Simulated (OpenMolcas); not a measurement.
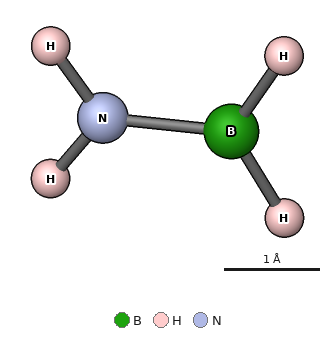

**Figure 1.** The structure as given in the input (ball-and-stick view, seen at a tilt).

**Single-point calculation, with input and output: BNH₄ (part 1 of 2)**

The run: single-point calculation of BNH₄ (BH2(NH2)). Method and program: SOS-MP2/Ahlrichs_VDZ, RHF (OpenMolcas 26.06).

The geometry comes from this level: GFN2-xTB.

The input:
```
* BH4N SOS-MP2
>>> EXPORT MOLCAS_PRINT=2
&GATEWAY
Coord=coord.xyz
Basis=Ahlrichs_VDZ
Group=NoSym
&SEWARD
Medium
&SCF
PrOrbitals=1
&MBPT2
SOSMP2
Frozen=2
```

File coord.xyz:
```
6

B      0.341950     0.595150     0.003650
H      1.330110     0.674300     0.627440
H     -0.078600     1.496820    -0.614110
N     -0.345390    -0.598720    -0.003870
H     -1.199300    -0.750580    -0.515060
H     -0.048780    -1.416960     0.501960
```

Launched with:
```bash
export MOLCAS_MEM=1860
pymolcas job.inp > job.log
```

Log:
```
--- Start Module: gateway ---

                                              &GATEWAY

                       available to each process: 1.9 GB of memory, 1 thread

++    Symmetry information:
      ---------------------

                    Character Table for C1

                             E
                    a        1  x, y, xy, Rz, z, xz, Ry, yz, Rx, I
--

++    Basis set information:
      ----------------------

      Basis set label: B.AHLRICHS_VDZ.........

      Electronic valence basis set:
      ------------------
      Associated Effective Charge   5.000000 au
      Associated Actual Charge      5.000000 au
      Nuclear Model: Point charge

      Shell  nPrim  nBasis  Cartesian Spherical Contaminant
         s       7       3        X
         p       4       2        X

      Basis set label: H.AHLRICHS_VDZ.........

      Electronic valence basis set:
      ------------------
      Associated Effective Charge   1.000000 au
      Associated Actual Charge      1.000000 au
      Nuclear Model: Point charge

      Shell  nPrim  nBasis  Cartesian Spherical Contaminant
         s       4       2        X

      Basis set label: N.AHLRICHS_VDZ.........

      Electronic valence basis set:
      ------------------
      Associated Effective Charge   7.000000 au
      Associated Actual Charge      7.000000 au
      Nuclear Model: Point charge

      Shell  nPrim  nBasis  Cartesian Spherical Contaminant
         s       7       3        X
         p       4       2        X

      Basis set label: H.AHLRICHS_VDZ.........

      Electronic valence basis set:
      ------------------
      Associated Effective Charge   1.000000 au
      Associated Actual Charge      1.000000 au
      Nuclear Model: Point charge

      Shell  nPrim  nBasis  Cartesian Spherical Contaminant
         s       4       2        X
--

++    Molecular structure info:
      -------------------------

                    ************************************************
                    **** Cartesian Coordinates / bohr, angstrom ****
                    ************************************************

     Center  Label                x              y              z                     x              y              z
        1      B1               0.646192       1.124671       0.006898              0.341950       0.595150       0.003650
        2      H2               2.513544       1.274242       1.185690              1.330110       0.674300       0.627440
        3      H3              -0.148532       2.828580      -1.160500             -0.078600       1.496820      -0.614110
        4      N4              -0.652693      -1.131417      -0.007313             -0.345390      -0.598720      -0.003870
        5      H5              -2.266349      -1.418391      -0.973322             -1.199300      -0.750580      -0.515060
        6      H6              -0.092181      -2.677666       0.948567             -0.048780      -1.416960       0.501960

                    ***************************************
                    *    InterNuclear Distances / bohr    *
                    ***************************************

               1 B1            2 H2            3 H3            4 N4            5 H5            6 H6
    1 B1       0.000000
    2 H2       2.213352        0.000000
    3 H3       2.213077        3.873915        0.000000
    4 N4       2.603312        4.151566        4.155188        0.000000
    5 H5       3.988845        5.895674        4.749415        1.902476        0.000000
    6 H6       3.986189        4.739579        5.896616        1.902306        3.163296        0.000000

                    *******************************************
                    *    InterNuclear Distances / angstrom    *
                    *******************************************

               1 B1            2 H2            3 H3            4 N4            5 H5            6 H6
    1 B1       0.000000
    2 H2       1.171255        0.000000
    3 H3       1.171110        2.049988        0.000000
    4 N4       1.377613        2.196914        2.198831        0.000000
    5 H5       2.110806        3.119856        2.513282        1.006747        0.000000
    6 H6       2.109400        2.508077        3.120355        1.006657        1.673944        0.000000

                    **************************************
                    *    Valence Bond Angles / degree    *
                    **************************************
                          Atom centers                 Phi
                      2 H2       1 B1       3 H3       122.13
                      2 H2       1 B1       4 N4       118.84
                      3 H3       1 B1       4 N4       119.02
                      1 B1       4 N4       5 H5       123.83
                      1 B1       4 N4       6 H6       123.69
                      5 H5       4 N4       6 H6       112.49

           ***************************************************************
           *              Valence Dihedral Angles / degree               *
           ***************************************************************
                    Atom centers                       Phi1     Phi2     Theta
           2 H2       1 B1       4 N4       5 H5        118.84   123.83  -179.81
           2 H2       1 B1       4 N4       6 H6        118.84   123.69     0.18
           3 H3       1 B1       4 N4       5 H5        119.02   123.83     0.09
           3 H3       1 B1       4 N4       6 H6        119.02   123.69  -179.91
--

            Nuclear Potential Energy             32.53547656 au

--- Stop Module: gateway /rc=_RC_ALL_IS_WELL_ ---

--- Start Module: seward ---

                                              &SEWARD

                       available to each process: 1.9 GB of memory, 1 thread

               SEWARD will generate:
                  Multipole Moment integrals up to order  2
                  Kinetic Energy integrals
                  Nuclear Attraction integrals (point charge)
                  One-Electron Hamiltonian integrals
                  Velocity integrals
                  Orbital angular momentum around ( -0.0695  -0.1189  -0.0009 )
                  Velocity quadrupole around ( -0.0695  -0.1189  -0.0009 )
                  Cholesky decomposed two-electron repulsion integrals
                   - CD Threshold:   1.00E-06

                   Integrals are discarded if absolute value <: 1.00E-40
                   Integral cutoff threshold is set to       <: 1.00E-40

            Nuclear Potential Energy             32.53547656 au

      Basis set specifications :
      Symmetry species         a
      Basis functions           26

--- Stop Module: seward /rc=_RC_ALL_IS_WELL_ ---

--- Start Module: scf ---

                                                &SCF

                       available to each process: 1.9 GB of memory, 1 thread

++    Input section:
      --------------

      Header of the integral files:

      Cartesian coordinates in angstrom:
      -----------------------------------------------------
      No.  Label        X            Y            Z
      -----------------------------------------------------
       1   B1         0.34195000   0.59515000   0.00365000
       2   H2         1.33011000   0.67430000   0.62744000
       3   H3        -0.07860000   1.49682000  -0.61411000
       4   N4        -0.34539000  -0.59872000  -0.00387000
       5   H5        -1.19930000  -0.75058000  -0.51506000
       6   H6        -0.04878000  -1.41696000   0.50196000
      -----------------------------------------------------
      Nuclear repulsion energy =   32.53547656
--

++    Orbital specifications:
      -----------------------

      Symmetry species               1
                                     a
      Frozen orbitals                0
      Occupied orbitals              8
      Secondary orbitals            18
      Deleted orbitals               0
      Total number of orbitals      26
      Number of basis functions     26
--

      Molecular charge                           0.000

++    Optimization specifications:
      ----------------------------

      SCF Algorithm: LK-Cholesky
      LK screening threshold:                     4.50E-02
      Local-Exchange (LK) algorithm.
       - the density matrix is decomposed
      The actual AO density is used
      Number of density matrices in core                 5
      Maximum number of NDDO SCF iterations            400
      Maximum number of HF SCF iterations              400
      Threshold for SCF energy change             1.00E-09
      Threshold for density matrix                1.00E-04
      Threshold for Fock matrix                   1.50E-04
      Threshold for linear dependence             1.00E-09
      Threshold at which DIIS is turned on        1.50E-01
      Maximum depth in the DIIS procedure                5
      Maximum depth in the BFGS Hessian update          30
      Threshold at which QNR/C2DIIS is turned on  7.50E-02
      Threshold for Norm(delta) (QNR/C2DIIS)      1.00E-03
      All orbitals punched on: SCFORB
--

      Input vectors read from INPORB
      Orbital file label: *Guess orbitals

++ Convergence information
                                   SCF        iterations: Energy and convergence statistics

Iter     Tot. SCF        One-elec.       Two-elec.     Energy      Max Dij or  Max Fij      DNorm      TNorm      AccCon     Time
         Energy          Energy          Energy        Change      Delta Norm                                                in Sec.
   1   -81.228938897  -172.427313389    58.662897936   0.00E+00    2.01E-01*   1.02E-01*    4.19E+00   4.19E+01   None         0.
   2   -81.382135466  -173.417770809    59.500158787  -1.53E-01*   5.84E-02*   3.85E-02*    4.34E+00   4.22E+01   EDIIS        0.
   3   -81.389896645  -173.577226840    59.651853638  -7.76E-03*   2.32E-02*   1.52E-02*    4.38E+00   4.23E+01   c2DIIS       0.
   4   -81.390495129  -173.449713180    59.523741494  -5.98E-04*   9.55E-03*   4.43E-03*    4.38E+00   4.22E+01   QNRc2DIIS    0.
   5   -81.390605746  -173.561722977    59.635640674  -1.11E-04*   3.62E-03*   3.93E-03*    4.39E+00   4.23E+01   QNRc2DIIS    0.
   6   -81.390656854  -173.518494026    59.592360616  -5.11E-05*   7.69E-04    3.91E-04*    4.39E+00   4.23E+01   QNRc2DIIS    0.
   7   -81.390657733  -173.518087985    59.591953696  -8.79E-07*   1.51E-04    4.92E-05     4.39E+00   4.23E+01   QNRc2DIIS    0.
   8   -81.390657767  -173.517701963    59.591567640  -3.35E-08*   5.95E-05    1.77E-05     4.39E+00   4.23E+01   QNRc2DIIS    0.
   9   -81.390657770  -173.517756084    59.591621757  -3.80E-09*   3.06E-06    1.59E-06     4.39E+00   4.23E+01   QNRc2DIIS    0.
  10   -81.390657770  -173.517756539    59.591622212  -2.19E-11    1.17E-06    3.27E-07     4.39E+00   4.23E+01   QNRc2DIIS    0.

       Convergence after  10 Iterations
--

 *****************************************************************************************************************************
 *                                             SCF/KS-DFT Program, Final results                                             *
 *                                                       Final Results                                                       *
 *****************************************************************************************************************************

::    Total SCF energy                                -81.3906577704
      One-electron energy                            -173.5177565387
      Two-electron energy                              59.5916222116
      Nuclear repulsion energy                         32.5354765567
      Kinetic energy (interpolated)                    81.2313792537
      Virial theorem                                    1.0019608003
      Total spin, S(S+1)                                0.0000000000
      Total spin, S                                     0.0000000000
      Max non-diagonal density matrix element           0.0000010444
      Max non-diagonal Fock matrix element              0.0000001806

      All orbitals with orbital energies smaller than  E(LUMO)+0.5 are printed
```

Timing: the OpenMolcas run behind this (6 atoms in its input) took 1.4 s of wall time on one thread of Arm Neoverse V2. The host was shared with other jobs.
